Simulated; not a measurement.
# SnH$_{3}$BrCl$_{2}$O: molecular dynamics (part 1 of 4)

System: SnH$_{3}$BrCl$_{2}$O.
Method: RKS PBE/def2-SVP.

It belongs to a series of runs on one base structure; here: dynamics from the highest image of the converged band.

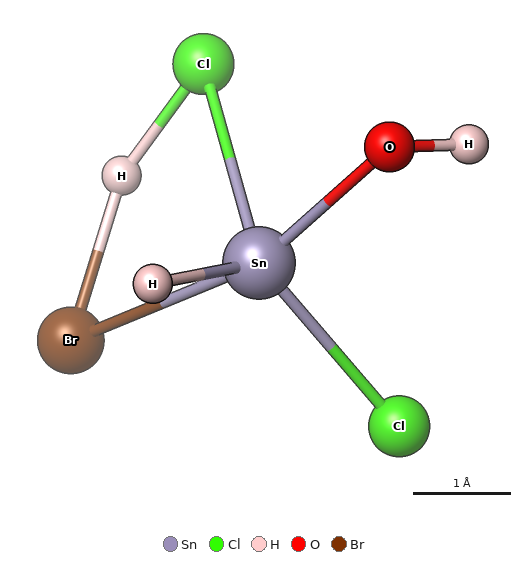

**Figure 1.** The structure as given in the input (ball-and-stick view, seen at a tilt). Sticks mark near contacts. Bond lengths as drawn: Br–H 1.80 Å, Br–Sn 2.81 Å, Cl–H 1.49 Å, Cl–Sn 2.37 to 2.70 Å, H–O 0.98 Å, H–Sn 1.72 Å and O–Sn 2.00 Å.

### Key numbers

- outcome: finished
- mean temperature over the second half: 159 K
- trajectory: 200 steps, 100 fs
- ensemble: nve
- temperature in the input: 300.0 K
- time step: 0.5 fs
- potential energy (last step): −102979.8211 eV
- mean-field energy (last step): −102979.8211 eV
- largest force (length of the vector) (last step): 1.521 eV/Å
- hardware: 4 threads of AMD EPYC (Zen 3), 32 GiB of memory available, shared host
- wall time: 4.8 min (CPU time 18 min)
- peak memory: 0.2 GiB

### Notes

So short a trajectory is not equilibrated.

### Input file
```yaml
crystal:
  periodic: [false, false, false]
  atoms:
    - { symbol: Sn, position_ang: [0.14376, -0.309519, -0.1678] }
    - { symbol: Cl, position_ang: [-0.171145, 0.049479, 2.490589] }
    - { symbol: H, position_ang: [1.70477, 0.079153, -0.774097] }
    - { symbol: O, position_ang: [-0.787954, 1.445908, -0.41019] }
    - { symbol: H, position_ang: [-1.757156, 1.333902, -0.338369] }
    - { symbol: Cl, position_ang: [-1.403485, -1.722169, -1.280586] }
    - { symbol: Br, position_ang: [1.165041, -2.535636, 1.205881] }
    - { symbol: H, position_ang: [0.486769, -1.279116, 2.300973] }
basis:
  gaussian: { orbitals: def2-SVP }
hamiltonian:
  xc: pbe
md:
  timestep: 0.5
  n_steps: 200
  ensemble: nve
  temperature: 300.0
  initial_velocities: maxwell_boltzmann
  seed: 11623
```

Run as:
```bash
dft run input.yaml --threads 4 --pin off --max-ram 5120MiB --backend cpu --events-out ev --progress --plain --runs-dir out
```

### The program's output
```
Engine: dft, x86_64-unknown-linux-gnu
Functional definition: PBE
  parameter kappa = 0.804
  parameter beta = 0.06672455060314922
  exchange = pbe_x(kappa = kappa, mu = beta*pi^2/3)
  correlation = pbe_c(beta = beta)
1343 factors; their error is unknown
mean field evaluation 1: about -102972.9851 eV, gradient 6.0e1 eV
mean field evaluation 2: about -102835.1372 eV, gradient 1.9e2 eV
mean field evaluation 4: about -102978.8271 eV, gradient 2.1e1 eV
mean field evaluation 8: about -102980.0661 eV, gradient 2.7e-1 eV
mean field evaluation 16: about -102979.9841 eV, gradient 5.2e-4 eV
mean field -102979.98407188 eV, -3784.4446123013 hartree, gradient 5.6e-5 eV, S^2 0.000000; 0 other end points of the search recorded, 0 dependent functions left out
the calculation of the forces begins
reference -102979.98411055 eV, -3784.4446137223 hartree; 51, 51 occupied and 72, 72 virtual orbitals, 1343 factors
md step     0: t =     0.00 fs  T =   300.0 K  F+E_penalty+E_count = -102979.98407188 eV  E_kin = 0.232668 eV  conserved = -102979.75140388 eV  (28 SCF iters)
these checks for a lower state are left out or cut short: starts, cluster_reference, orbital_swaps, neighbouring_geometries, increment
1343 factors; their error is unknown
mean field -102979.98065935 eV, -3784.4444868930 hartree, gradient 1.5e-5 eV, S^2 0.000000; 0 other end points of the search recorded, 0 dependent functions left out
the calculation of the forces begins
reference -102979.98069798 eV, -3784.4444883126 hartree; 51, 51 occupied and 72, 72 virtual orbitals, 1343 factors
md step     1: t =     0.50 fs  T =   295.7 K  F+E_penalty+E_count = -102979.98065935 eV  E_kin = 0.229330 eV  conserved = -102979.75132979 eV  (30 SCF iters)
[... from here on the SCF iterations and repeated set-up lines of each step are left out, up to the last step ...]
md step     2: t =     1.00 fs  T =   284.4 K  F+E_penalty+E_count = -102979.97171941 eV  E_kin = 0.220600 eV  conserved = -102979.75111897 eV  (29 SCF iters)
md step     3: t =     1.50 fs  T =   270.3 K  F+E_penalty+E_count = -102979.96050445 eV  E_kin = 0.209633 eV  conserved = -102979.75087100 eV  (30 SCF iters)
md step     4: t =     2.00 fs  T =   258.0 K  F+E_penalty+E_count = -102979.95079842 eV  E_kin = 0.200076 eV  conserved = -102979.75072227 eV  (30 SCF iters)
md step     5: t =     2.50 fs  T =   250.3 K  F+E_penalty+E_count = -102979.94487048 eV  E_kin = 0.194118 eV  conserved = -102979.75075251 eV  (30 SCF iters)
md step     6: t =     3.00 fs  T =   246.7 K  F+E_penalty+E_count = -102979.94228818 eV  E_kin = 0.191365 eV  conserved = -102979.75092336 eV  (29 SCF iters)
md step     7: t =     3.50 fs  T =   244.2 K  F+E_penalty+E_count = -102979.94047198 eV  E_kin = 0.189359 eV  conserved = -102979.75111250 eV  (29 SCF iters)
md step     8: t =     4.00 fs  T =   238.9 K  F+E_penalty+E_count = -102979.93650999 eV  E_kin = 0.185303 eV  conserved = -102979.75120716 eV  (30 SCF iters)
md step     9: t =     4.50 fs  T =   229.1 K  F+E_penalty+E_count = -102979.92888449 eV  E_kin = 0.177717 eV  conserved = -102979.75116770 eV  (29 SCF iters)
md step    10: t =     5.00 fs  T =   215.5 K  F+E_penalty+E_count = -102979.91812581 eV  E_kin = 0.167098 eV  conserved = -102979.75102822 eV  (30 SCF iters)
md step    11: t =     5.50 fs  T =   200.5 K  F+E_penalty+E_count = -102979.90634167 eV  E_kin = 0.155484 eV  conserved = -102979.75085755 eV  (31 SCF iters)
md step    12: t =     6.00 fs  T =   187.5 K  F+E_penalty+E_count = -102979.89617141 eV  E_kin = 0.145449 eV  conserved = -102979.75072216 eV  (30 SCF iters)
md step    13: t =     6.50 fs  T =   179.3 K  F+E_penalty+E_count = -102979.88973651 eV  E_kin = 0.139070 eV  conserved = -102979.75066636 eV  (30 SCF iters)
md step    14: t =     7.00 fs  T =   176.9 K  F+E_penalty+E_count = -102979.88791493 eV  E_kin = 0.137207 eV  conserved = -102979.75070835 eV  (29 SCF iters)
md step    15: t =     7.50 fs  T =   179.5 K  F+E_penalty+E_count = -102979.89004347 eV  E_kin = 0.139204 eV  conserved = -102979.75083908 eV  (29 SCF iters)
md step    16: t =     8.00 fs  T =   184.4 K  F+E_penalty+E_count = -102979.89406855 eV  E_kin = 0.143045 eV  conserved = -102979.75102307 eV  (30 SCF iters)
md step    17: t =     8.50 fs  T =   188.2 K  F+E_penalty+E_count = -102979.89713646 eV  E_kin = 0.145937 eV  conserved = -102979.75119936 eV  (29 SCF iters)
md step    18: t =     9.00 fs  T =   187.3 K  F+E_penalty+E_count = -102979.89657303 eV  E_kin = 0.145279 eV  conserved = -102979.75129379 eV  (29 SCF iters)
md step    19: t =     9.50 fs  T =   180.2 K  F+E_penalty+E_count = -102979.89103651 eV  E_kin = 0.139788 eV  conserved = -102979.75124857 eV  (29 SCF iters)
md step    20: t =    10.00 fs  T =   168.0 K  F+E_penalty+E_count = -102979.88136921 eV  E_kin = 0.130305 eV  conserved = -102979.75106417 eV  (29 SCF iters)
md step    21: t =    10.50 fs  T =   154.3 K  F+E_penalty+E_count = -102979.87052091 eV  E_kin = 0.119697 eV  conserved = -102979.75082438 eV  (30 SCF iters)
md step    22: t =    11.00 fs  T =   143.8 K  F+E_penalty+E_count = -102979.86222379 eV  E_kin = 0.111560 eV  conserved = -102979.75066382 eV  (29 SCF iters)
md step    23: t =    11.50 fs  T =   139.6 K  F+E_penalty+E_count = -102979.85896087 eV  E_kin = 0.108285 eV  conserved = -102979.75067622 eV  (30 SCF iters)
md step    24: t =    12.00 fs  T =   141.5 K  F+E_penalty+E_count = -102979.86056124 eV  E_kin = 0.109717 eV  conserved = -102979.75084377 eV  (30 SCF iters)
md step    25: t =    12.50 fs  T =   146.2 K  F+E_penalty+E_count = -102979.86446892 eV  E_kin = 0.113417 eV  conserved = -102979.75105235 eV  (30 SCF iters)
md step    26: t =    13.00 fs  T =   149.9 K  F+E_penalty+E_count = -102979.86744912 eV  E_kin = 0.116269 eV  conserved = -102979.75118035 eV  (29 SCF iters)
md step    27: t =    13.50 fs  T =   149.9 K  F+E_penalty+E_count = -102979.86744079 eV  E_kin = 0.116266 eV  conserved = -102979.75117489 eV  (29 SCF iters)
md step    28: t =    14.00 fs  T =   146.2 K  F+E_penalty+E_count = -102979.86442096 eV  E_kin = 0.113360 eV  conserved = -102979.75106098 eV  (28 SCF iters)
md step    29: t =    14.50 fs  T =   140.8 K  F+E_penalty+E_count = -102979.86008040 eV  E_kin = 0.109175 eV  conserved = -102979.75090521 eV  (28 SCF iters)
md step    30: t =    15.00 fs  T =   136.7 K  F+E_penalty+E_count = -102979.85681419 eV  E_kin = 0.106038 eV  conserved = -102979.75077648 eV  (28 SCF iters)
md step    31: t =    15.50 fs  T =   136.6 K  F+E_penalty+E_count = -102979.85663753 eV  E_kin = 0.105915 eV  conserved = -102979.75072240 eV  (27 SCF iters)
md step    32: t =    16.00 fs  T =   141.4 K  F+E_penalty+E_count = -102979.86040582 eV  E_kin = 0.109643 eV  conserved = -102979.75076265 eV  (27 SCF iters)
md step    33: t =    16.50 fs  T =   150.3 K  F+E_penalty+E_count = -102979.86747247 eV  E_kin = 0.116581 eV  conserved = -102979.75089144 eV  (30 SCF iters)
md step    34: t =    17.00 fs  T =   160.8 K  F+E_penalty+E_count = -102979.87579049 eV  E_kin = 0.124715 eV  conserved = -102979.75107548 eV  (30 SCF iters)
md step    35: t =    17.50 fs  T =   169.2 K  F+E_penalty+E_count = -102979.88245606 eV  E_kin = 0.131199 eV  conserved = -102979.75125746 eV  (29 SCF iters)
md step    36: t =    18.00 fs  T =   171.8 K  F+E_penalty+E_count = -102979.88464161 eV  E_kin = 0.133279 eV  conserved = -102979.75136290 eV  (30 SCF iters)
md step    37: t =    18.50 fs  T =   166.9 K  F+E_penalty+E_count = -102979.88075049 eV  E_kin = 0.129421 eV  conserved = -102979.75132986 eV  (29 SCF iters)
md step    38: t =    19.00 fs  T =   155.0 K  F+E_penalty+E_count = -102979.87134975 eV  E_kin = 0.120201 eV  conserved = -102979.75114890 eV  (31 SCF iters)
md step    39: t =    19.50 fs  T =   139.7 K  F+E_penalty+E_count = -102979.85925729 eV  E_kin = 0.108363 eV  conserved = -102979.75089476 eV  (29 SCF iters)
md step    40: t =    20.00 fs  T =   125.9 K  F+E_penalty+E_count = -102979.84836411 eV  E_kin = 0.097662 eV  conserved = -102979.75070229 eV  (29 SCF iters)
md step    41: t =    20.50 fs  T =   117.2 K  F+E_penalty+E_count = -102979.84159762 eV  E_kin = 0.090918 eV  conserved = -102979.75068005 eV  (29 SCF iters)
md step    42: t =    21.00 fs  T =   114.1 K  F+E_penalty+E_count = -102979.83931090 eV  E_kin = 0.088484 eV  conserved = -102979.75082654 eV  (30 SCF iters)
md step    43: t =    21.50 fs  T =   113.8 K  F+E_penalty+E_count = -102979.83930266 eV  E_kin = 0.088270 eV  conserved = -102979.75103300 eV  (29 SCF iters)
md step    44: t =    22.00 fs  T =   112.5 K  F+E_penalty+E_count = -102979.83842771 eV  E_kin = 0.087258 eV  conserved = -102979.75116921 eV  (30 SCF iters)
md step    45: t =    22.50 fs  T =   107.5 K  F+E_penalty+E_count = -102979.83455550 eV  E_kin = 0.083387 eV  conserved = -102979.75116893 eV  (29 SCF iters)
md step    46: t =    23.00 fs  T =    98.7 K  F+E_penalty+E_count = -102979.82761952 eV  E_kin = 0.076569 eV  conserved = -102979.75105013 eV  (30 SCF iters)
md step    47: t =    23.50 fs  T =    88.4 K  F+E_penalty+E_count = -102979.81940919 eV  E_kin = 0.068530 eV  conserved = -102979.75087889 eV  (29 SCF iters)
md step    48: t =    24.00 fs  T =    79.7 K  F+E_penalty+E_count = -102979.81256787 eV  E_kin = 0.061838 eV  conserved = -102979.75072981 eV  (29 SCF iters)
md step    49: t =    24.50 fs  T =    75.8 K  F+E_penalty+E_count = -102979.80942907 eV  E_kin = 0.058771 eV  conserved = -102979.75065761 eV  (28 SCF iters)
md step    50: t =    25.00 fs  T =    77.9 K  F+E_penalty+E_count = -102979.81113008 eV  E_kin = 0.060441 eV  conserved = -102979.75068895 eV  (29 SCF iters)
md step    51: t =    25.50 fs  T =    85.6 K  F+E_penalty+E_count = -102979.81717482 eV  E_kin = 0.066354 eV  conserved = -102979.75082036 eV  (29 SCF iters)
md step    52: t =    26.00 fs  T =    96.0 K  F+E_penalty+E_count = -102979.82549450 eV  E_kin = 0.074476 eV  conserved = -102979.75101832 eV  (29 SCF iters)
md step    53: t =    26.50 fs  T =   105.5 K  F+E_penalty+E_count = -102979.83301181 eV  E_kin = 0.081793 eV  conserved = -102979.75121841 eV  (29 SCF iters)
md step    54: t =    27.00 fs  T =   110.0 K  F+E_penalty+E_count = -102979.83667690 eV  E_kin = 0.085339 eV  conserved = -102979.75133799 eV  (29 SCF iters)
md step    55: t =    27.50 fs  T =   107.6 K  F+E_penalty+E_count = -102979.83476066 eV  E_kin = 0.083453 eV  conserved = -102979.75130727 eV  (29 SCF iters)
md step    56: t =    28.00 fs  T =    99.0 K  F+E_penalty+E_count = -102979.82789465 eV  E_kin = 0.076778 eV  conserved = -102979.75111709 eV  (30 SCF iters)
md step    57: t =    28.50 fs  T =    88.0 K  F+E_penalty+E_count = -102979.81912833 eV  E_kin = 0.068274 eV  conserved = -102979.75085415 eV  (29 SCF iters)
md step    58: t =    29.00 fs  T =    79.8 K  F+E_penalty+E_count = -102979.81255445 eV  E_kin = 0.061886 eV  conserved = -102979.75066802 eV  (29 SCF iters)
md step    59: t =    29.50 fs  T =    77.8 K  F+E_penalty+E_count = -102979.81104334 eV  E_kin = 0.060373 eV  conserved = -102979.75066985 eV  (29 SCF iters)
md step    60: t =    30.00 fs  T =    82.2 K  F+E_penalty+E_count = -102979.81458821 eV  E_kin = 0.063744 eV  conserved = -102979.75084434 eV  (30 SCF iters)
md step    61: t =    30.50 fs  T =    89.6 K  F+E_penalty+E_count = -102979.82053052 eV  E_kin = 0.069465 eV  conserved = -102979.75106514 eV  (27 SCF iters)
md step    62: t =    31.00 fs  T =    95.7 K  F+E_penalty+E_count = -102979.82543896 eV  E_kin = 0.074241 eV  conserved = -102979.75119768 eV  (27 SCF iters)
md step    63: t =    31.50 fs  T =    98.0 K  F+E_penalty+E_count = -102979.82716130 eV  E_kin = 0.075976 eV  conserved = -102979.75118519 eV  (27 SCF iters)
md step    64: t =    32.00 fs  T =    96.3 K  F+E_penalty+E_count = -102979.82575286 eV  E_kin = 0.074694 eV  conserved = -102979.75105858 eV  (27 SCF iters)
md step    65: t =    32.50 fs  T =    93.1 K  F+E_penalty+E_count = -102979.82307205 eV  E_kin = 0.072179 eV  conserved = -102979.75089325 eV  (27 SCF iters)
md step    66: t =    33.00 fs  T =    91.4 K  F+E_penalty+E_count = -102979.82164263 eV  E_kin = 0.070879 eV  conserved = -102979.75076351 eV  (27 SCF iters)
md step    67: t =    33.50 fs  T =    93.8 K  F+E_penalty+E_count = -102979.82347911 eV  E_kin = 0.072760 eV  conserved = -102979.75071869 eV  (28 SCF iters)
md step    68: t =    34.00 fs  T =   101.2 K  F+E_penalty+E_count = -102979.82928221 eV  E_kin = 0.078506 eV  conserved = -102979.75077614 eV  (27 SCF iters)
md step    69: t =    34.50 fs  T =   112.5 K  F+E_penalty+E_count = -102979.83813900 eV  E_kin = 0.087216 eV  conserved = -102979.75092306 eV  (27 SCF iters)
md step    70: t =    35.00 fs  T =   124.6 K  F+E_penalty+E_count = -102979.84773059 eV  E_kin = 0.096614 eV  conserved = -102979.75111681 eV  (27 SCF iters)
md step    71: t =    35.50 fs  T =   133.8 K  F+E_penalty+E_count = -102979.85502762 eV  E_kin = 0.103738 eV  conserved = -102979.75128914 eV  (28 SCF iters)
md step    72: t =    36.00 fs  T =   136.7 K  F+E_penalty+E_count = -102979.85738850 eV  E_kin = 0.106028 eV  conserved = -102979.75136075 eV  (29 SCF iters)
md step    73: t =    36.50 fs  T =   132.2 K  F+E_penalty+E_count = -102979.85378981 eV  E_kin = 0.102514 eV  conserved = -102979.75127609 eV  (29 SCF iters)
md step    74: t =    37.00 fs  T =   121.9 K  F+E_penalty+E_count = -102979.84562869 eV  E_kin = 0.094578 eV  conserved = -102979.75105099 eV  (29 SCF iters)
md step    75: t =    37.50 fs  T =   110.4 K  F+E_penalty+E_count = -102979.83641357 eV  E_kin = 0.085621 eV  conserved = -102979.75079221 eV  (29 SCF iters)
md step    76: t =    38.00 fs  T =   102.5 K  F+E_penalty+E_count = -102979.83011454 eV  E_kin = 0.079468 eV  conserved = -102979.75064613 eV  (29 SCF iters)
md step    77: t =    38.50 fs  T =   100.9 K  F+E_penalty+E_count = -102979.82896922 eV  E_kin = 0.078275 eV  conserved = -102979.75069420 eV  (30 SCF iters)
md step    78: t =    39.00 fs  T =   104.9 K  F+E_penalty+E_count = -102979.83226401 eV  E_kin = 0.081374 eV  conserved = -102979.75089044 eV  (29 SCF iters)
md step    79: t =    39.50 fs  T =   110.8 K  F+E_penalty+E_count = -102979.83701853 eV  E_kin = 0.085919 eV  conserved = -102979.75109939 eV  (29 SCF iters)
md step    80: t =    40.00 fs  T =   114.5 K  F+E_penalty+E_count = -102979.83999911 eV  E_kin = 0.088798 eV  conserved = -102979.75120116 eV  (30 SCF iters)
md step    81: t =    40.50 fs  T =   114.0 K  F+E_penalty+E_count = -102979.83955501 eV  E_kin = 0.088396 eV  conserved = -102979.75115934 eV  (29 SCF iters)
md step    82: t =    41.00 fs  T =   109.9 K  F+E_penalty+E_count = -102979.83623787 eV  E_kin = 0.085222 eV  conserved = -102979.75101560 eV  (29 SCF iters)
md step    83: t =    41.50 fs  T =   104.9 K  F+E_penalty+E_count = -102979.83221716 eV  E_kin = 0.081372 eV  conserved = -102979.75084544 eV  (29 SCF iters)
md step    84: t =    42.00 fs  T =   102.4 K  F+E_penalty+E_count = -102979.83012456 eV  E_kin = 0.079406 eV  conserved = -102979.75071893 eV  (30 SCF iters)
md step    85: t =    42.50 fs  T =   104.8 K  F+E_penalty+E_count = -102979.83194429 eV  E_kin = 0.081264 eV  conserved = -102979.75068052 eV  (29 SCF iters)
md step    86: t =    43.00 fs  T =   112.9 K  F+E_penalty+E_count = -102979.83828404 eV  E_kin = 0.087539 eV  conserved = -102979.75074524 eV  (29 SCF iters)
md step    87: t =    43.50 fs  T =   125.4 K  F+E_penalty+E_count = -102979.84812411 eV  E_kin = 0.097225 eV  conserved = -102979.75089886 eV  (29 SCF iters)
md step    88: t =    44.00 fs  T =   139.2 K  F+E_penalty+E_count = -102979.85905304 eV  E_kin = 0.107954 eV  conserved = -102979.75109888 eV  (29 SCF iters)
md step    89: t =    44.50 fs  T =   150.5 K  F+E_penalty+E_count = -102979.86797095 eV  E_kin = 0.116695 eV  conserved = -102979.75127611 eV  (29 SCF iters)
md step    90: t =    45.00 fs  T =   155.8 K  F+E_penalty+E_count = -102979.87218665 eV  E_kin = 0.120834 eV  conserved = -102979.75135290 eV  (30 SCF iters)
md step    91: t =    45.50 fs  T =   153.9 K  F+E_penalty+E_count = -102979.87062759 eV  E_kin = 0.119352 eV  conserved = -102979.75127521 eV  (29 SCF iters)
md step    92: t =    46.00 fs  T =   146.4 K  F+E_penalty+E_count = -102979.86462351 eV  E_kin = 0.113565 eV  conserved = -102979.75105812 eV  (29 SCF iters)
md step    93: t =    46.50 fs  T =   137.7 K  F+E_penalty+E_count = -102979.85760770 eV  E_kin = 0.106804 eV  conserved = -102979.75080392 eV  (29 SCF iters)
md step    94: t =    47.00 fs  T =   132.6 K  F+E_penalty+E_count = -102979.85352375 eV  E_kin = 0.102870 eV  conserved = -102979.75065331 eV  (29 SCF iters)
md step    95: t =    47.50 fs  T =   134.1 K  F+E_penalty+E_count = -102979.85469781 eV  E_kin = 0.104009 eV  conserved = -102979.75068848 eV  (29 SCF iters)
md step    96: t =    48.00 fs  T =   141.5 K  F+E_penalty+E_count = -102979.86061315 eV  E_kin = 0.109744 eV  conserved = -102979.75086939 eV  (31 SCF iters)
md step    97: t =    48.50 fs  T =   151.4 K  F+E_penalty+E_count = -102979.86849761 eV  E_kin = 0.117427 eV  conserved = -102979.75107019 eV  (30 SCF iters)
md step    98: t =    49.00 fs  T =   159.9 K  F+E_penalty+E_count = -102979.87520370 eV  E_kin = 0.124028 eV  conserved = -102979.75117619 eV  (29 SCF iters)
md step    99: t =    49.50 fs  T =   164.8 K  F+E_penalty+E_count = -102979.87897443 eV  E_kin = 0.127825 eV  conserved = -102979.75114903 eV  (29 SCF iters)
md step   100: t =    50.00 fs  T =   166.4 K  F+E_penalty+E_count = -102979.88009087 eV  E_kin = 0.129066 eV  conserved = -102979.75102533 eV  (31 SCF iters)
md step   101: t =    50.50 fs  T =   167.0 K  F+E_penalty+E_count = -102979.88037460 eV  E_kin = 0.129500 eV  conserved = -102979.75087416 eV  (31 SCF iters)
md step   102: t =    51.00 fs  T =   169.4 K  F+E_penalty+E_count = -102979.88213302 eV  E_kin = 0.131373 eV  conserved = -102979.75076031 eV  (29 SCF iters)
```
